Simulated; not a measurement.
## Molecular dynamics of HfHCl₂OF (part 1 of 3)

The run: molecular dynamics of HfHCl₂OF. Method and program: RKS BLYP/def2-SVP.

It belongs to a series of runs on one base structure; here: dynamics from the start. Figures and captions count atoms from 1; the log counts them from 0 in places.

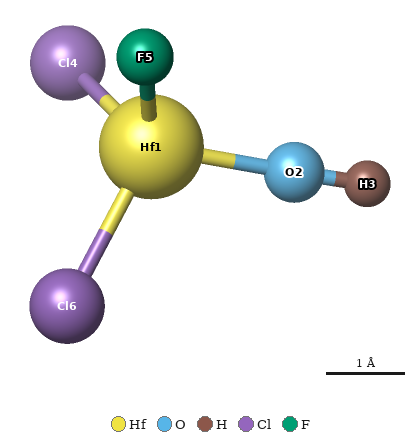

Figure 1. The starting structure (ball-and-stick view, seen at a tilt; atoms are numbered from 1 in the order of the input). Sticks mark near contacts.

**Input file**
```yaml
crystal:
  periodic: [false, false, false]
  atoms:
    - { symbol: Hf, position_ang: [-0.080792, -0.06628, -0.069843] }
    - { symbol: O, position_ang: [-0.315574, -0.109487, 1.831294] }
    - { symbol: H, position_ang: [-0.458386, -0.100522, 2.788669] }
    - { symbol: Cl, position_ang: [2.237992, 0.003136, -0.597627] }
    - { symbol: F, position_ang: [-0.919036, 1.519364, -0.759058] }
    - { symbol: Cl, position_ang: [-1.116803, -1.968211, -1.054035] }
basis:
  gaussian: { orbitals: def2-SVP }
hamiltonian:
  xc: blyp
md:
  timestep: 0.25
  n_steps: 250
  ensemble: nvt_nose_hoover
  temperature: 300.0
  initial_velocities: maxwell_boltzmann
  seed: 705194
  nose_hoover: { tau: 300.0, chain_length: 5 }
```

Hardware: 2 threads of Intel Xeon @ 2.50GHz (Skylake/Cascade Lake), 32 GiB of memory available, shared host.

Launch command:
```bash
dft run input.yaml --threads 2 --pin off --max-ram 3072MiB --backend cpu --events-out ev --progress --plain --runs-dir out
```

**Output**
```
Engine: dft, x86_64-unknown-linux-gnu
Functional definition: BLYP
  parameter beta = 0.0042
  parameter a = 0.04918
  parameter b = 0.132
  parameter c = 0.2533
  parameter d = 0.349
  exchange = b88_x(beta = beta)
  correlation = lyp_c(a = a, b = b, c = c, d = d)
1053 factors; their error is unknown
mean field evaluation 1: about -31118.8117 eV, gradient 7.3e1 eV
mean field evaluation 2: about -30972.0920 eV, gradient 2.6e2 eV
mean field evaluation 4: about -31127.9414 eV, gradient 1.1e1 eV
mean field evaluation 8: about -31128.2377 eV, gradient 2.0e-1 eV
mean field evaluation 16: about -31128.1503 eV, gradient 5.6e-4 eV
mean field -31128.15032965 eV, -1143.9384251965 hartree, gradient 4.0e-5 eV, S^2 0.000000; 0 other end points of the search recorded, 0 dependent functions left out
the calculation of the forces begins
reference -31128.15073920 eV, -1143.9384402473 hartree; 32, 32 occupied and 69, 69 virtual orbitals, 1053 factors
md step     0: t =     0.00 fs  T =   300.0 K  F+E_penalty+E_count = -31128.15032965 eV  E_kin = 0.155112 eV  conserved = -31127.99521765 eV  (28 SCF iters)
these checks for a lower state are left out or cut short: starts, cluster_reference, orbital_swaps, neighbouring_geometries, increment
1053 factors; their error is unknown
mean field -31128.14983998 eV, -1143.9384072013 hartree, gradient 1.1e-5 eV, S^2 0.000000; 0 other end points of the search recorded, 0 dependent functions left out
the calculation of the forces begins
reference -31128.15024961 eV, -1143.9384222553 hartree; 32, 32 occupied and 69, 69 virtual orbitals, 1053 factors
md step     1: t =     0.25 fs  T =   299.1 K  F+E_penalty+E_count = -31128.14983998 eV  E_kin = 0.154624 eV  conserved = -31127.99521548 eV  (33 SCF iters)
[... from here on the SCF iterations and repeated set-up lines of each step are left out, up to the last step ...]
md step     2: t =     0.50 fs  T =   296.2 K  F+E_penalty+E_count = -31128.14837499 eV  E_kin = 0.153169 eV  conserved = -31127.99520568 eV  (32 SCF iters)
md step     3: t =     0.75 fs  T =   291.9 K  F+E_penalty+E_count = -31128.14609583 eV  E_kin = 0.150907 eV  conserved = -31127.99518913 eV  (32 SCF iters)
md step     4: t =     1.00 fs  T =   286.4 K  F+E_penalty+E_count = -31128.14326930 eV  E_kin = 0.148101 eV  conserved = -31127.99516783 eV  (32 SCF iters)
md step     5: t =     1.25 fs  T =   280.6 K  F+E_penalty+E_count = -31128.14023522 eV  E_kin = 0.145090 eV  conserved = -31127.99514483 eV  (33 SCF iters)
md step     6: t =     1.50 fs  T =   275.1 K  F+E_penalty+E_count = -31128.13735845 eV  E_kin = 0.142235 eV  conserved = -31127.99512345 eV  (32 SCF iters)
md step     7: t =     1.75 fs  T =   270.5 K  F+E_penalty+E_count = -31128.13497382 eV  E_kin = 0.139866 eV  conserved = -31127.99510765 eV  (32 SCF iters)
md step     8: t =     2.00 fs  T =   267.4 K  F+E_penalty+E_count = -31128.13333046 eV  E_kin = 0.138231 eV  conserved = -31127.99509990 eV  (32 SCF iters)
md step     9: t =     2.25 fs  T =   265.8 K  F+E_penalty+E_count = -31128.13255059 eV  E_kin = 0.137449 eV  conserved = -31127.99510155 eV  (31 SCF iters)
md step    10: t =     2.50 fs  T =   265.9 K  F+E_penalty+E_count = -31128.13260855 eV  E_kin = 0.137497 eV  conserved = -31127.99511229 eV  (31 SCF iters)
md step    11: t =     2.75 fs  T =   267.3 K  F+E_penalty+E_count = -31128.13333558 eV  E_kin = 0.138206 eV  conserved = -31127.99513020 eV  (31 SCF iters)
md step    12: t =     3.00 fs  T =   269.4 K  F+E_penalty+E_count = -31128.13444966 eV  E_kin = 0.139298 eV  conserved = -31127.99515241 eV  (31 SCF iters)
md step    13: t =     3.25 fs  T =   271.6 K  F+E_penalty+E_count = -31128.13560262 eV  E_kin = 0.140429 eV  conserved = -31127.99517491 eV  (31 SCF iters)
md step    14: t =     3.50 fs  T =   273.2 K  F+E_penalty+E_count = -31128.13643771 eV  E_kin = 0.141244 eV  conserved = -31127.99519445 eV  (31 SCF iters)
md step    15: t =     3.75 fs  T =   273.5 K  F+E_penalty+E_count = -31128.13664299 eV  E_kin = 0.141436 eV  conserved = -31127.99520831 eV  (31 SCF iters)
md step    16: t =     4.00 fs  T =   272.3 K  F+E_penalty+E_count = -31128.13599461 eV  E_kin = 0.140781 eV  conserved = -31127.99521503 eV  (31 SCF iters)
md step    17: t =     4.25 fs  T =   269.2 K  F+E_penalty+E_count = -31128.13438244 eV  E_kin = 0.139170 eV  conserved = -31127.99521392 eV  (49 SCF iters)
md step    18: t =     4.50 fs  T =   264.2 K  F+E_penalty+E_count = -31128.13181842 eV  E_kin = 0.136615 eV  conserved = -31127.99520574 eV  (31 SCF iters)
md step    19: t =     4.75 fs  T =   257.7 K  F+E_penalty+E_count = -31128.12842671 eV  E_kin = 0.133237 eV  conserved = -31127.99519198 eV  (31 SCF iters)
md step    20: t =     5.00 fs  T =   250.0 K  F+E_penalty+E_count = -31128.12442143 eV  E_kin = 0.129249 eV  conserved = -31127.99517456 eV  (31 SCF iters)
md step    21: t =     5.25 fs  T =   241.6 K  F+E_penalty+E_count = -31128.12007611 eV  E_kin = 0.124923 eV  conserved = -31127.99515565 eV  (31 SCF iters)
md step    22: t =     5.50 fs  T =   233.2 K  F+E_penalty+E_count = -31128.11568971 eV  E_kin = 0.120555 eV  conserved = -31127.99513744 eV  (32 SCF iters)
md step    23: t =     5.75 fs  T =   225.2 K  F+E_penalty+E_count = -31128.11155281 eV  E_kin = 0.116435 eV  conserved = -31127.99512156 eV  (31 SCF iters)
md step    24: t =     6.00 fs  T =   218.2 K  F+E_penalty+E_count = -31128.10791851 eV  E_kin = 0.112813 eV  conserved = -31127.99510959 eV  (31 SCF iters)
md step    25: t =     6.25 fs  T =   212.5 K  F+E_penalty+E_count = -31128.10497793 eV  E_kin = 0.109880 eV  conserved = -31127.99510258 eV  (31 SCF iters)
md step    26: t =     6.50 fs  T =   208.4 K  F+E_penalty+E_count = -31128.10284324 eV  E_kin = 0.107747 eV  conserved = -31127.99510109 eV  (31 SCF iters)
md step    27: t =     6.75 fs  T =   205.9 K  F+E_penalty+E_count = -31128.10153821 eV  E_kin = 0.106438 eV  conserved = -31127.99510524 eV  (32 SCF iters)
md step    28: t =     7.00 fs  T =   204.8 K  F+E_penalty+E_count = -31128.10099674 eV  E_kin = 0.105888 eV  conserved = -31127.99511473 eV  (32 SCF iters)
md step    29: t =     7.25 fs  T =   204.9 K  F+E_penalty+E_count = -31128.10106897 eV  E_kin = 0.105947 eV  conserved = -31127.99512848 eV  (31 SCF iters)
md step    30: t =     7.50 fs  T =   205.8 K  F+E_penalty+E_count = -31128.10153611 eV  E_kin = 0.106398 eV  conserved = -31127.99514527 eV  (31 SCF iters)
md step    31: t =     7.75 fs  T =   206.9 K  F+E_penalty+E_count = -31128.10213170 eV  E_kin = 0.106976 eV  conserved = -31127.99516337 eV  (31 SCF iters)
md step    32: t =     8.00 fs  T =   207.7 K  F+E_penalty+E_count = -31128.10256970 eV  E_kin = 0.107397 eV  conserved = -31127.99518076 eV  (31 SCF iters)
md step    33: t =     8.25 fs  T =   207.7 K  F+E_penalty+E_count = -31128.10257704 eV  E_kin = 0.107391 eV  conserved = -31127.99519528 eV  (31 SCF iters)
md step    34: t =     8.50 fs  T =   206.4 K  F+E_penalty+E_count = -31128.10192817 eV  E_kin = 0.106733 eV  conserved = -31127.99520483 eV  (31 SCF iters)
md step    35: t =     8.75 fs  T =   203.6 K  F+E_penalty+E_count = -31128.10047766 eV  E_kin = 0.105281 eV  conserved = -31127.99520774 eV  (32 SCF iters)
md step    36: t =     9.00 fs  T =   199.2 K  F+E_penalty+E_count = -31128.09818635 eV  E_kin = 0.102995 eV  conserved = -31127.99520302 eV  (31 SCF iters)
md step    37: t =     9.25 fs  T =   193.3 K  F+E_penalty+E_count = -31128.09513591 eV  E_kin = 0.099958 eV  conserved = -31127.99519070 eV  (31 SCF iters)
md step    38: t =     9.50 fs  T =   186.4 K  F+E_penalty+E_count = -31128.09152745 eV  E_kin = 0.096369 eV  conserved = -31127.99517200 eV  (31 SCF iters)
md step    39: t =     9.75 fs  T =   179.0 K  F+E_penalty+E_count = -31128.08766141 eV  E_kin = 0.092527 eV  conserved = -31127.99514931 eV  (31 SCF iters)
md step    40: t =    10.00 fs  T =   171.7 K  F+E_penalty+E_count = -31128.08389943 eV  E_kin = 0.088789 eV  conserved = -31127.99512594 eV  (31 SCF iters)
md step    41: t =    10.25 fs  T =   165.4 K  F+E_penalty+E_count = -31128.08061216 eV  E_kin = 0.085523 eV  conserved = -31127.99510557 eV  (31 SCF iters)
md step    42: t =    10.50 fs  T =   160.6 K  F+E_penalty+E_count = -31128.07812161 eV  E_kin = 0.083047 eV  conserved = -31127.99509160 eV  (31 SCF iters)
md step    43: t =    10.75 fs  T =   157.8 K  F+E_penalty+E_count = -31128.07664815 eV  E_kin = 0.081580 eV  conserved = -31127.99508643 eV  (31 SCF iters)
md step    44: t =    11.00 fs  T =   157.1 K  F+E_penalty+E_count = -31128.07627325 eV  E_kin = 0.081202 eV  conserved = -31127.99509096 eV  (31 SCF iters)
md step    45: t =    11.25 fs  T =   158.3 K  F+E_penalty+E_count = -31128.07692569 eV  E_kin = 0.081842 eV  conserved = -31127.99510434 eV  (31 SCF iters)
md step    46: t =    11.50 fs  T =   161.1 K  F+E_penalty+E_count = -31128.07839436 eV  E_kin = 0.083292 eV  conserved = -31127.99512426 eV  (31 SCF iters)
md step    47: t =    11.75 fs  T =   164.9 K  F+E_penalty+E_count = -31128.08036471 eV  E_kin = 0.085241 eV  conserved = -31127.99514730 eV  (31 SCF iters)
md step    48: t =    12.00 fs  T =   168.9 K  F+E_penalty+E_count = -31128.08247136 eV  E_kin = 0.087326 eV  conserved = -31127.99516979 eV  (31 SCF iters)
md step    49: t =    12.25 fs  T =   172.5 K  F+E_penalty+E_count = -31128.08435547 eV  E_kin = 0.089193 eV  conserved = -31127.99518828 eV  (48 SCF iters)
md step    50: t =    12.50 fs  T =   175.1 K  F+E_penalty+E_count = -31128.08571765 eV  E_kin = 0.090544 eV  conserved = -31127.99520062 eV  (31 SCF iters)
md step    51: t =    12.75 fs  T =   176.3 K  F+E_penalty+E_count = -31128.08635587 eV  E_kin = 0.091179 eV  conserved = -31127.99520542 eV  (31 SCF iters)
md step    52: t =    13.00 fs  T =   176.0 K  F+E_penalty+E_count = -31128.08618660 eV  E_kin = 0.091015 eV  conserved = -31127.99520262 eV  (31 SCF iters)
md step    53: t =    13.25 fs  T =   174.2 K  F+E_penalty+E_count = -31128.08524677 eV  E_kin = 0.090086 eV  conserved = -31127.99519315 eV  (31 SCF iters)
md step    54: t =    13.50 fs  T =   171.2 K  F+E_penalty+E_count = -31128.08367967 eV  E_kin = 0.088535 eV  conserved = -31127.99517870 eV  (31 SCF iters)
md step    55: t =    13.75 fs  T =   167.5 K  F+E_penalty+E_count = -31128.08170927 eV  E_kin = 0.086584 eV  conserved = -31127.99516131 eV  (32 SCF iters)
md step    56: t =    14.00 fs  T =   163.4 K  F+E_penalty+E_count = -31128.07960782 eV  E_kin = 0.084502 eV  conserved = -31127.99514316 eV  (31 SCF iters)
md step    57: t =    14.25 fs  T =   159.7 K  F+E_penalty+E_count = -31128.07766153 eV  E_kin = 0.082575 eV  conserved = -31127.99512627 eV  (32 SCF iters)
md step    58: t =    14.50 fs  T =   156.8 K  F+E_penalty+E_count = -31128.07613799 eV  E_kin = 0.081067 eV  conserved = -31127.99511237 eV  (32 SCF iters)
md step    59: t =    14.75 fs  T =   155.1 K  F+E_penalty+E_count = -31128.07525816 eV  E_kin = 0.080198 eV  conserved = -31127.99510279 eV  (32 SCF iters)
md step    60: t =    15.00 fs  T =   155.0 K  F+E_penalty+E_count = -31128.07517461 eV  E_kin = 0.080121 eV  conserved = -31127.99509841 eV  (32 SCF iters)
md step    61: t =    15.25 fs  T =   156.5 K  F+E_penalty+E_count = -31128.07595707 eV  E_kin = 0.080904 eV  conserved = -31127.99509965 eV  (31 SCF iters)
md step    62: t =    15.50 fs  T =   159.6 K  F+E_penalty+E_count = -31128.07758578 eV  E_kin = 0.082528 eV  conserved = -31127.99510641 eV  (32 SCF iters)
md step    63: t =    15.75 fs  T =   164.2 K  F+E_penalty+E_count = -31128.07995272 eV  E_kin = 0.084885 eV  conserved = -31127.99511815 eV  (31 SCF iters)
md step    64: t =    16.00 fs  T =   169.8 K  F+E_penalty+E_count = -31128.08287084 eV  E_kin = 0.087790 eV  conserved = -31127.99513384 eV  (31 SCF iters)
md step    65: t =    16.25 fs  T =   176.0 K  F+E_penalty+E_count = -31128.08609075 eV  E_kin = 0.090994 eV  conserved = -31127.99515203 eV  (32 SCF iters)
md step    66: t =    16.50 fs  T =   182.2 K  F+E_penalty+E_count = -31128.08932434 eV  E_kin = 0.094211 eV  conserved = -31127.99517078 eV  (32 SCF iters)
md step    67: t =    16.75 fs  T =   187.9 K  F+E_penalty+E_count = -31128.09227458 eV  E_kin = 0.097147 eV  conserved = -31127.99518824 eV  (31 SCF iters)
md step    68: t =    17.00 fs  T =   192.5 K  F+E_penalty+E_count = -31128.09466808 eV  E_kin = 0.099529 eV  conserved = -31127.99520217 eV  (32 SCF iters)
md step    69: t =    17.25 fs  T =   195.6 K  F+E_penalty+E_count = -31128.09628936 eV  E_kin = 0.101145 eV  conserved = -31127.99521061 eV  (32 SCF iters)
md step    70: t =    17.50 fs  T =   197.0 K  F+E_penalty+E_count = -31128.09701137 eV  E_kin = 0.101868 eV  conserved = -31127.99521208 eV  (31 SCF iters)
md step    71: t =    17.75 fs  T =   196.7 K  F+E_penalty+E_count = -31128.09681827 eV  E_kin = 0.101684 eV  conserved = -31127.99520590 eV  (32 SCF iters)
md step    72: t =    18.00 fs  T =   194.8 K  F+E_penalty+E_count = -31128.09581532 eV  E_kin = 0.100698 eV  conserved = -31127.99519242 eV  (32 SCF iters)
md step    73: t =    18.25 fs  T =   191.7 K  F+E_penalty+E_count = -31128.09422223 eV  E_kin = 0.099127 eV  conserved = -31127.99517318 eV  (32 SCF iters)
md step    74: t =    18.50 fs  T =   188.1 K  F+E_penalty+E_count = -31128.09234799 eV  E_kin = 0.097278 eV  conserved = -31127.99515083 eV  (31 SCF iters)
md step    75: t =    18.75 fs  T =   184.7 K  F+E_penalty+E_count = -31128.09054886 eV  E_kin = 0.095504 eV  conserved = -31127.99512877 eV  (32 SCF iters)
md step    76: t =    19.00 fs  T =   182.1 K  F+E_penalty+E_count = -31128.08917487 eV  E_kin = 0.094151 eV  conserved = -31127.99511059 eV  (32 SCF iters)
md step    77: t =    19.25 fs  T =   180.8 K  F+E_penalty+E_count = -31128.08851348 eV  E_kin = 0.093504 eV  conserved = -31127.99509940 eV  (31 SCF iters)
md step    78: t =    19.50 fs  T =   181.3 K  F+E_penalty+E_count = -31128.08874116 eV  E_kin = 0.093737 eV  conserved = -31127.99509719 eV  (32 SCF iters)
md step    79: t =    19.75 fs  T =   183.5 K  F+E_penalty+E_count = -31128.08989262 eV  E_kin = 0.094885 eV  conserved = -31127.99510436 eV  (31 SCF iters)
md step    80: t =    20.00 fs  T =   187.3 K  F+E_penalty+E_count = -31128.09185437 eV  E_kin = 0.096834 eV  conserved = -31127.99511967 eV  (51 SCF iters)
md step    81: t =    20.25 fs  T =   192.1 K  F+E_penalty+E_count = -31128.09438390 eV  E_kin = 0.099346 eV  conserved = -31127.99514052 eV  (33 SCF iters)
md step    82: t =    20.50 fs  T =   197.5 K  F+E_penalty+E_count = -31128.09715037 eV  E_kin = 0.102093 eV  conserved = -31127.99516346 eV  (33 SCF iters)
md step    83: t =    20.75 fs  T =   202.5 K  F+E_penalty+E_count = -31128.09978810 eV  E_kin = 0.104713 eV  conserved = -31127.99518493 eV  (33 SCF iters)
md step    84: t =    21.00 fs  T =   206.7 K  F+E_penalty+E_count = -31128.10195242 eV  E_kin = 0.106864 eV  conserved = -31127.99520190 eV  (33 SCF iters)
md step    85: t =    21.25 fs  T =   209.4 K  F+E_penalty+E_count = -31128.10336798 eV  E_kin = 0.108274 eV  conserved = -31127.99521226 eV  (32 SCF iters)
md step    86: t =    21.50 fs  T =   210.4 K  F+E_penalty+E_count = -31128.10386234 eV  E_kin = 0.108769 eV  conserved = -31127.99521509 eV  (32 SCF iters)
md step    87: t =    21.75 fs  T =   209.5 K  F+E_penalty+E_count = -31128.10338168 eV  E_kin = 0.108297 eV  conserved = -31127.99521057 eV  (33 SCF iters)
md step    88: t =    22.00 fs  T =   206.8 K  F+E_penalty+E_count = -31128.10198879 eV  E_kin = 0.106919 eV  conserved = -31127.99519981 eV  (33 SCF iters)
md step    89: t =    22.25 fs  T =   202.7 K  F+E_penalty+E_count = -31128.09984639 eV  E_kin = 0.104796 eV  conserved = -31127.99518456 eV  (33 SCF iters)
md step    90: t =    22.50 fs  T =   197.6 K  F+E_penalty+E_count = -31128.09719033 eV  E_kin = 0.102162 eV  conserved = -31127.99516684 eV  (32 SCF iters)
md step    91: t =    22.75 fs  T =   192.0 K  F+E_penalty+E_count = -31128.09429743 eV  E_kin = 0.099291 eV  conserved = -31127.99514875 eV  (33 SCF iters)
md step    92: t =    23.00 fs  T =   186.6 K  F+E_penalty+E_count = -31128.09145225 eV  E_kin = 0.096466 eV  conserved = -31127.99513221 eV  (33 SCF iters)
md step    93: t =    23.25 fs  T =   181.7 K  F+E_penalty+E_count = -31128.08891635 eV  E_kin = 0.093947 eV  conserved = -31127.99511881 eV  (32 SCF iters)
md step    94: t =    23.50 fs  T =   177.8 K  F+E_penalty+E_count = -31128.08690230 eV  E_kin = 0.091946 eV  conserved = -31127.99510975 eV  (33 SCF iters)
md step    95: t =    23.75 fs  T =   175.2 K  F+E_penalty+E_count = -31128.08555389 eV  E_kin = 0.090605 eV  conserved = -31127.99510582 eV  (32 SCF iters)
md step    96: t =    24.00 fs  T =   174.0 K  F+E_penalty+E_count = -31128.08493358 eV  E_kin = 0.089987 eV  conserved = -31127.99510732 eV  (32 SCF iters)
md step    97: t =    24.25 fs  T =   174.2 K  F+E_penalty+E_count = -31128.08501732 eV  E_kin = 0.090068 eV  conserved = -31127.99511409 eV  (32 SCF iters)
md step    98: t =    24.50 fs  T =   175.5 K  F+E_penalty+E_count = -31128.08569700 eV  E_kin = 0.090740 eV  conserved = -31127.99512554 eV  (34 SCF iters)
md step    99: t =    24.75 fs  T =   177.6 K  F+E_penalty+E_count = -31128.08679040 eV  E_kin = 0.091822 eV  conserved = -31127.99514062 eV  (34 SCF iters)
md step   100: t =    25.00 fs  T =   180.0 K  F+E_penalty+E_count = -31128.08805825 eV  E_kin = 0.093077 eV  conserved = -31127.99515787 eV  (34 SCF iters)
md step   101: t =    25.25 fs  T =   182.3 K  F+E_penalty+E_count = -31128.08922789 eV  E_kin = 0.094233 eV  conserved = -31127.99517552 eV  (34 SCF iters)
md step   102: t =    25.50 fs  T =   183.8 K  F+E_penalty+E_count = -31128.09002209 eV  E_kin = 0.095016 eV  conserved = -31127.99519154 eV  (34 SCF iters)
md step   103: t =    25.75 fs  T =   184.1 K  F+E_penalty+E_count = -31128.09019115 eV  E_kin = 0.095177 eV  conserved = -31127.99520390 eV  (33 SCF iters)
md step   104: t =    26.00 fs  T =   182.8 K  F+E_penalty+E_count = -31128.08954537 eV  E_kin = 0.094529 eV  conserved = -31127.99521075 eV  (33 SCF iters)
md step   105: t =    26.25 fs  T =   179.8 K  F+E_penalty+E_count = -31128.08798388 eV  E_kin = 0.092971 eV  conserved = -31127.99521072 eV  (33 SCF iters)
```
